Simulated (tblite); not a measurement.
Run report: C₆H₁₀OSi, saddle-point search

System: C₆H₁₀OSi.
Method: GFN2-xTB saddle search (eigenvector following) and harmonic vibrations, gas phase (tblite 0.8.0).

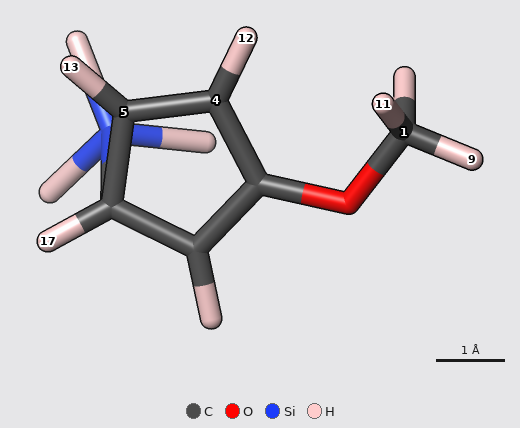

Figure 1. The structure as given in the input (stick view, seen at a tilt; atoms are numbered from 1 in the order of the input). Bond lengths as drawn: C–C 1.39 to 1.45 Å, C–H 1.07 to 1.10 Å, C–O 1.37 to 1.40 Å, C–Si 2.08 Å and H–Si 1.45 to 1.47 Å.

The input:
```
{"job": {"xc": "GFN2-xTB", "basis": "xTB", "kind": "saddle"}, "charge": 0, "multiplicity": 1}
C      2.930009     0.432364     0.017549
O      2.014233    -0.223587    -0.821269
C      0.766830    -0.431524    -0.303676
C      0.271660    -0.056147     0.945364
C     -1.075481    -0.440743     1.019501
Si    -2.223003     0.814489    -0.268545
C     -1.405358    -1.095624    -0.236779
C     -0.234057    -1.078613    -1.021147
H      3.858558     0.508164    -0.546388
H      2.582312     1.437747     0.281385
H      3.110064    -0.135647     0.937040
H      0.809237     0.447162     1.727692
H     -1.623663    -0.565496     1.935536
H     -2.822702     1.612029     0.813577
H     -1.235940     1.583551    -1.004714
H     -3.381314     0.455629    -1.098217
H     -2.205406    -1.803619    -0.357888
H     -0.135980    -1.460136    -2.019022
```

The first line tells a small driver script what to run in tblite; the rest is the geometry in Å.

Machine: 1 CPU thread, shared host.

Run as:
```bash
OMP_NUM_THREADS=1 python <driver script> task.json out
```

Log:
```
step      E/eV     max force
  0    -644.55794   0.0536
  1    -644.56351   0.0520
  2    -644.56411   0.0124
  3    -644.56414   0.0078
  4    -644.56414   0.0010
lowest wavenumbers (cm-1): -277.0 77.0 145.3 178.2 208.4 236.7
```

Trajectory as extended XYZ (Å, eV, eV/Å), 5 frames, from step=0 to step=4:
```
18
Properties=species:S:1:pos:R:3:forces:R:3 step=0 energy=-644.55794
C     2.9300    0.4324    0.0175    0.0000  -0.0010  -0.0020
O     2.0142   -0.2236   -0.8213   -0.0010   0.0010  -0.0020
C     0.7668   -0.4315   -0.3037   -0.0030  -0.0010  -0.0060
C     0.2717   -0.0561    0.9454   -0.0070   0.0020   0.0000
C    -1.0755   -0.4407    1.0195    0.0130  -0.0250   0.0110
Si   -2.2230    0.8145   -0.2685   -0.0080  -0.0070  -0.0250
C    -1.4054   -1.0956   -0.2368   -0.0090   0.0160  -0.0030
C    -0.2341   -1.0786   -1.0211    0.0060  -0.0030  -0.0010
H     3.8586    0.5082   -0.5464   -0.0020  -0.0020  -0.0050
H     2.5823    1.4377    0.2814    0.0020  -0.0010  -0.0010
H     3.1101   -0.1356    0.9370    0.0010  -0.0020  -0.0030
H     0.8092    0.4472    1.7277   -0.0180   0.0360  -0.0150
H    -1.6237   -0.5655    1.9355   -0.0200   0.0170  -0.0040
H    -2.8227    1.6120    0.8136    0.0250  -0.0430   0.0200
H    -1.2359    1.5836   -1.0047    0.0190   0.0150   0.0390
H    -3.3813    0.4556   -1.0982   -0.0220   0.0300  -0.0150
H    -2.2054   -1.8036   -0.3579    0.0090  -0.0050   0.0030
H    -0.1360   -1.4601   -2.0190    0.0150  -0.0270   0.0080
18
Properties=species:S:1:pos:R:3:forces:R:3 step=1 energy=-644.56351
C     2.9266    0.4338    0.0047   -0.0010  -0.0010  -0.0010
O     2.0092   -0.2325   -0.8239    0.0010   0.0020   0.0020
C     0.7633   -0.4366   -0.3014   -0.0010   0.0000  -0.0020
C     0.2665   -0.0494    0.9413    0.0030  -0.0010   0.0060
C    -1.0832   -0.4364    1.0174    0.0070  -0.0120   0.0050
Si   -2.2129    0.8191   -0.2575   -0.0230   0.0330  -0.0330
C    -1.4057   -1.1074   -0.2320   -0.0040   0.0060   0.0000
C    -0.2365   -1.0941   -1.0144    0.0050  -0.0040  -0.0020
H     3.8531    0.5040   -0.5634   -0.0010  -0.0010  -0.0010
H     2.5790    1.4419    0.2583    0.0010  -0.0020  -0.0010
H     3.1099   -0.1238    0.9300    0.0000   0.0000  -0.0030
H     0.7969    0.4749    1.7149   -0.0100   0.0080  -0.0110
H    -1.6286   -0.5631    1.9349   -0.0060   0.0050  -0.0010
H    -2.8702    1.5599    0.8333    0.0230  -0.0330  -0.0270
H    -1.1932    1.6159   -0.9203   -0.0330  -0.0160   0.0300
H    -3.3291    0.4935   -1.1619    0.0300   0.0240   0.0290
H    -2.2135   -1.8058   -0.3551    0.0050  -0.0010   0.0010
H    -0.1314   -1.4938   -2.0048    0.0040  -0.0060   0.0090
18
Properties=species:S:1:pos:R:3:forces:R:3 step=2 energy=-644.56411
C     2.9279    0.4321    0.0032    0.0010   0.0010   0.0000
O     2.0089   -0.2323   -0.8250   -0.0010   0.0000   0.0000
C     0.7631   -0.4356   -0.3020   -0.0010   0.0000   0.0000
C     0.2644   -0.0448    0.9384    0.0040   0.0010   0.0040
C    -1.0851   -0.4348    1.0147    0.0010  -0.0010   0.0000
Si   -2.2135    0.8201   -0.2548   -0.0050   0.0110  -0.0030
C    -1.4044   -1.1101   -0.2332    0.0010   0.0000   0.0020
C    -0.2349   -1.0981   -1.0137    0.0020  -0.0020  -0.0020
H     3.8550    0.4977   -0.5643   -0.0010   0.0000   0.0000
H     2.5839    1.4419    0.2548    0.0000  -0.0010   0.0000
H     3.1081   -0.1247    0.9295    0.0000   0.0000   0.0000
H     0.7907    0.4890    1.7083   -0.0030  -0.0040  -0.0060
H    -1.6307   -0.5619    1.9322    0.0010   0.0000   0.0000
H    -2.8774    1.5453    0.8400    0.0030  -0.0060  -0.0090
H    -1.1942    1.6257   -0.9036   -0.0080  -0.0030   0.0050
H    -3.3230    0.5028   -1.1666    0.0050   0.0030   0.0030
H    -2.2127   -1.8078   -0.3569    0.0000   0.0000   0.0010
H    -0.1260   -1.5044   -2.0009   -0.0010   0.0020   0.0050
18
Properties=species:S:1:pos:R:3:forces:R:3 step=3 energy=-644.56414
C     2.9290    0.4308    0.0018    0.0000   0.0000   0.0000
O     2.0087   -0.2327   -0.8257    0.0000   0.0000   0.0000
C     0.7631   -0.4349   -0.3018    0.0000   0.0000   0.0000
C     0.2647   -0.0429    0.9378   -0.0010  -0.0010  -0.0010
C    -1.0856   -0.4325    1.0143   -0.0010   0.0000   0.0000
Si   -2.2147    0.8211   -0.2528   -0.0050   0.0030  -0.0010
C    -1.4035   -1.1112   -0.2321    0.0000  -0.0010   0.0000
C    -0.2350   -1.0988   -1.0128   -0.0010   0.0000   0.0010
H     3.8562    0.4943   -0.5659    0.0000   0.0000   0.0000
H     2.5869    1.4414    0.2526    0.0000   0.0000   0.0000
H     3.1084   -0.1255    0.9285    0.0000   0.0000   0.0000
H     0.7906    0.4920    1.7066    0.0010   0.0010   0.0020
H    -1.6294   -0.5615    1.9327    0.0000   0.0000   0.0000
H    -2.8898    1.5384    0.8400    0.0030  -0.0040  -0.0060
H    -1.1949    1.6319   -0.8935   -0.0030  -0.0010   0.0010
H    -3.3160    0.5038   -1.1746    0.0050   0.0020   0.0050
H    -2.2130   -1.8075   -0.3559    0.0000   0.0000   0.0000
H    -0.1258   -1.5061   -1.9994    0.0000  -0.0010  -0.0020
18
Properties=species:S:1:pos:R:3:forces:R:3 step=4 energy=-644.56414
C     2.9290    0.4308    0.0021    0.0000   0.0000   0.0000
O     2.0088   -0.2325   -0.8256    0.0000   0.0000   0.0000
C     0.7632   -0.4349   -0.3019    0.0000   0.0000   0.0000
C     0.2647   -0.0431    0.9378    0.0000   0.0000   0.0000
C    -1.0855   -0.4327    1.0143    0.0000   0.0000   0.0000
Si   -2.2148    0.8209   -0.2532    0.0000   0.0000   0.0010
C    -1.4036   -1.1110   -0.2322    0.0000   0.0000   0.0000
C    -0.2349   -1.0986   -1.0129    0.0000   0.0000   0.0000
H     3.8562    0.4945   -0.5655    0.0000   0.0000   0.0000
H     2.5868    1.4413    0.2532    0.0000   0.0000   0.0000
H     3.1084   -0.1258    0.9287    0.0000   0.0000   0.0000
H     0.7906    0.4918    1.7068    0.0000   0.0000   0.0000
H    -1.6295   -0.5614    1.9326    0.0000   0.0000   0.0000
H    -2.8879    1.5390    0.8398    0.0000   0.0000   0.0000
H    -1.1958    1.6314   -0.8953    0.0000   0.0000   0.0000
H    -3.3172    0.5035   -1.1729    0.0000   0.0000  -0.0010
H    -2.2128   -1.8075   -0.3561    0.0000   0.0000   0.0000
H    -0.1257   -1.5058   -1.9996    0.0000   0.0000   0.0000
```

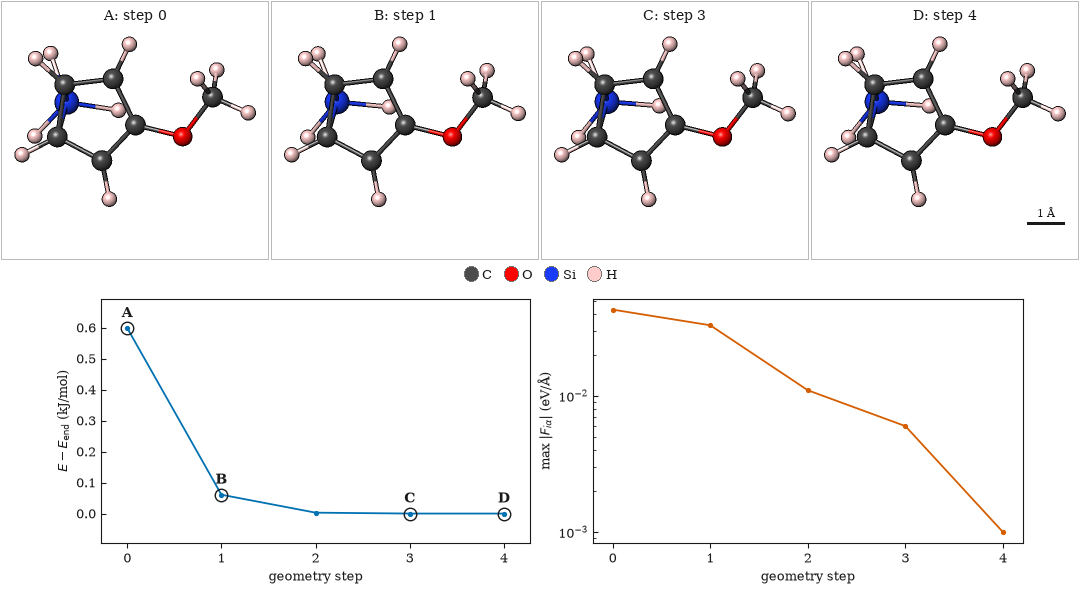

Figure 2. Frames of the saddle-point search (ball-and-stick view, seen at a tilt) above the curves, on which the letters mark them (steps are counted from 0).

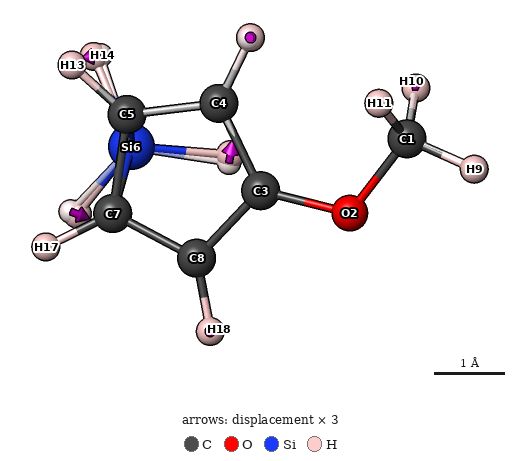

Figure 3. Start (faint) and end (solid) with the displacements as pink arrows, magnified 3 times (ball-and-stick view, seen at a tilt). The two geometries are laid on each other by the best rigid fit. After 4 geometry steps the energy has fallen by 0.60 kJ/mol. Largest force component: 0.043 eV/Å at the start, 0.001 eV/Å at the end. H15 moves most after the best rigid fit: 0.13 Å. Largest moves by element: H 0.13 Å, C 0.02 Å, Si 0.02 Å, O 0.01 Å. Among the contacts that change: C5–Si6 2.133 → 2.110 Å, Si6–C7 2.078 → 2.095 Å, C4–C5 1.403 → 1.407 Å, C7–C8 1.410 → 1.406 Å. Among the angles that change: C5–Si6–H16 128.4° → 130.4°, C7–Si6–H14 130.3° → 128.3°. (Atoms are counted from 1 in the order of the input.)

Key numbers:

| quantity | value |
| --- | --- |
| outcome | converged |
| total energy | −644.5641 eV |
| point group | C1 |
| wall time | 3.1 s |
| peak memory | 0.2 GiB |

Hardware: one thread of Intel Xeon Platinum 8488C. The machine was shared with other jobs.
